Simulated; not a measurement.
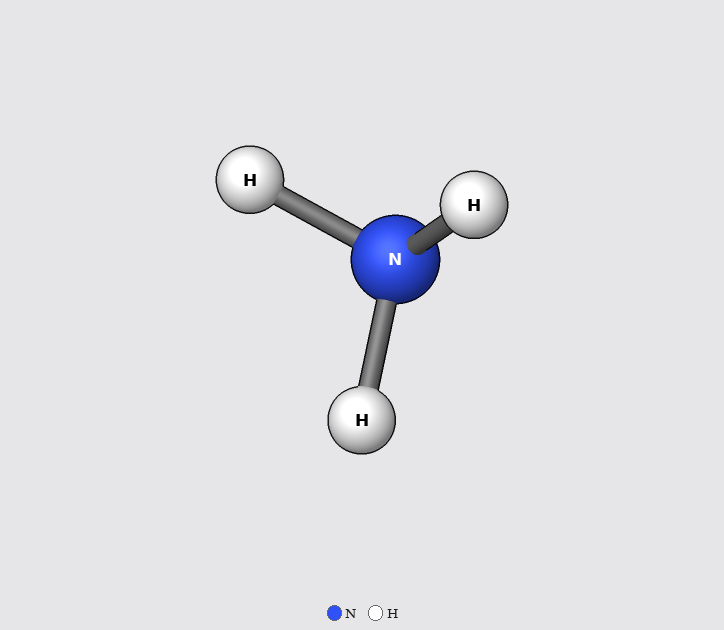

Harmonic vibrations computed with RKS PBE0-D4/def2-TZVP at a stationary point of the same level.

Is this a minimum or a saddle point?

A minimum: no imaginary frequency, and the lowest mode lies at 1031 cm⁻¹.

How many vibrational modes are there, and where do they lie?

6 modes: 1031, 1669, 1670, 3502, 3631, 3632 cm⁻¹.

Run time: the PBE0-D4/def2-TZVP vibrational analysis behind this (4 atoms in its input) took 4.8 s of wall time on 4 threads of Intel Xeon at 2.5 GHz. The host was shared with other jobs. The program was a development build.
